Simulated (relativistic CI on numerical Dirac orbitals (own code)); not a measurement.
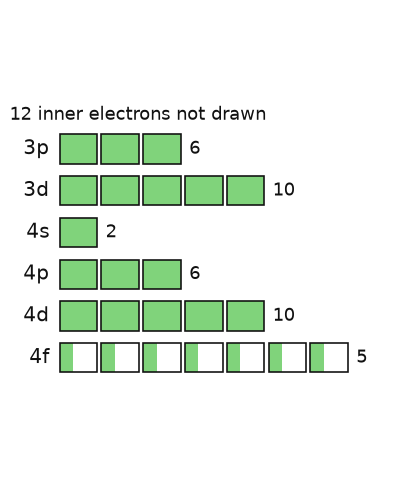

Figure 1. The outer shells of the leading configuration of the lowest level: a box for each of the 2l + 1 orbitals, shaded by the share of the shell that is filled, with the electron count at the right.

Cn⁶¹⁺: relativistic CI calculation

- system: Cn⁶¹⁺.
- method: Dirac-Coulomb-Breit CI, KLI orbitals optimised for each configuration, model QED (radiative potential, 1s self-energy scaled to tabulated hydrogen-like ionisation energies) (relativistic CI on numerical Dirac orbitals, in-house)

## Input file
```
atom Cn  Z=112  charge=61  electrons=51
nucleus A=285  rms_radius_fm=6.0716
hamiltonian dirac-coulomb  breit=on  qed=on  c_scale=1
orbitals kli  potential=per-configuration
slater_scale 1
correlation none
mixing on
configurations
  [Kr] 4d10 4f5
end
```

The program writes its results to a structured record and prints no log; tables and figures of this report are taken from that record.

## The lowest 20 levels

| Configuration | Level | E (cm⁻¹) | LS purity (%) | Landé g | Lifetime (s; – stable or not computed) |
| --- | --- | --- | --- | --- | --- |
| 4f⁵ | [(4f₅/₂)⁵] J = 5/2 | 0 | 34 | 0.781 | – |
| 4f⁵ | [(4f₅/₂)⁴ 4f₇/₂] J = 7/2 | 301,500 | 40 | 0.987 | 1.0×10⁻⁶ |
| 4f⁵ | [(4f₅/₂)⁴ 4f₇/₂] J = 5/2 | 316,900 | 30 | 0.907 | 1.2×10⁻⁶ |
| 4f⁵ | [(4f₅/₂)⁴ 4f₇/₂] J = 3/2 | 325,800 | 39 | 0.825 | 2.0×10⁻⁶ |
| 4f⁵ | [(4f₅/₂)⁴ 4f₇/₂] J = 1/2 | 348,600 | 37 | 0.018 | 1.6×10⁻³ |
| 4f⁵ | [(4f₅/₂)⁴ 4f₇/₂] J = 15/2 | 349,100 | 30 | 0.983 | – |
| 4f⁵ | [(4f₅/₂)⁴ 4f₇/₂] J = 9/2 | 366,100 | 25 | 0.997 | 2.2×10⁻⁴ |
| 4f⁵ | [(4f₅/₂)⁴ 4f₇/₂] J = 11/2 | 379,400 | 22 | 0.989 | 3.3×10⁻² |
| 4f⁵ | [(4f₅/₂)⁴ 4f₇/₂] J = 13/2 | 386,400 | 24 | 0.980 | 2.5×10⁻³ |
| 4f⁵ | [(4f₅/₂)⁴ 4f₇/₂] J = 7/2 | 412,000 | 22 | 1.033 | 2.7×10⁻⁵ |
| 4f⁵ | [(4f₅/₂)⁴ 4f₇/₂] J = 9/2 | 440,100 | 20 | 1.038 | 1.5×10⁻⁴ |
| 4f⁵ | [(4f₅/₂)⁴ 4f₇/₂] J = 5/2 | 459,700 | 20 | 1.191 | 1.1×10⁻⁵ |
| 4f⁵ | [(4f₅/₂)⁴ 4f₇/₂] J = 11/2 | 474,600 | 25 | 1.061 | 2.3×10⁻⁴ |
| 4f⁵ | [(4f₅/₂)⁴ 4f₇/₂] J = 3/2 | 484,000 | 25 | 1.432 | 6.0×10⁻⁵ |
| 4f⁵ | [(4f₅/₂)⁴ 4f₇/₂] J = 7/2 | 602,900 | 26 | 1.201 | 2.3×10⁻⁵ |
| 4f⁵ | [(4f₅/₂)³ (4f₇/₂)²] J = 9/2 | 637,200 | 42 | 1.051 | 5.7×10⁻⁷ |
| 4f⁵ | [(4f₅/₂)³ (4f₇/₂)²] J = 5/2 | 653,000 | 35 | 0.922 | 5.4×10⁻⁷ |
| 4f⁵ | [(4f₅/₂)³ (4f₇/₂)²] J = 15/2 | 658,200 | 36 | 1.043 | 1.2×10⁻⁶ |
| 4f⁵ | [(4f₅/₂)³ (4f₇/₂)²] J = 7/2 | 662,500 | 23 | 1.078 | 6.8×10⁻⁷ |
| 4f⁵ | [(4f₅/₂)³ (4f₇/₂)²] J = 3/2 | 667,300 | 44 | 0.783 | 8.1×10⁻⁷ |

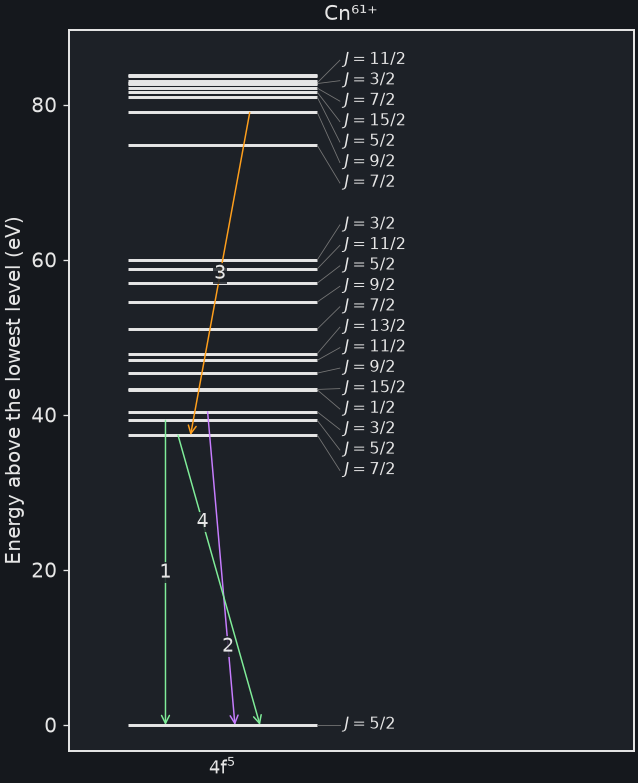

Figure 2. Levels of Cn⁶¹⁺ (copernicium, Z = 112) with 4 numbered transitions. Rates are at computed energies.

```tsv
No.	Upper	Lower	Type	λ (vacuum)	A (s⁻¹)
1	4f⁵ [(4f₅/₂)⁴ 4f₇/₂] J = 5/2	4f⁵ [(4f₅/₂)⁵] J = 5/2	M1	31.56 nm	8.4×10⁵
2	4f⁵ [(4f₅/₂)⁴ 4f₇/₂] J = 3/2	4f⁵ [(4f₅/₂)⁵] J = 5/2	M1	30.69 nm	5.1×10⁵
3	4f⁵ [(4f₅/₂)³ (4f₇/₂)²] J = 9/2	4f⁵ [(4f₅/₂)⁴ 4f₇/₂] J = 7/2	M1	29.79 nm	1.6×10⁶
4	4f⁵ [(4f₅/₂)⁴ 4f₇/₂] J = 7/2	4f⁵ [(4f₅/₂)⁵] J = 5/2	M1	33.16 nm	9.8×10⁵
```

Line 3 has the largest rate; it falls in the extreme ultraviolet region.

## Summary

```tsv
quantity	value
outcome	converged
lowest level	4f⁵ [(4f₅/₂)⁵] J = 5/2
first excited level	4f⁵ [(4f₅/₂)⁴ 4f₇/₂] J = 7/2, 301,545 cm⁻¹
levels computed	198
SCF iterations	9
hardware	1 CPU thread, shared host
```

## Notes

Limits: only a limited list of configurations is included, so lower levels can be missing; first configuration taken from a lighter isoelectronic ion; one configuration only, which need not be the ion's lowest.

Cost: the run behind this took 0.24 s (wall time) on one thread (processor not recorded).
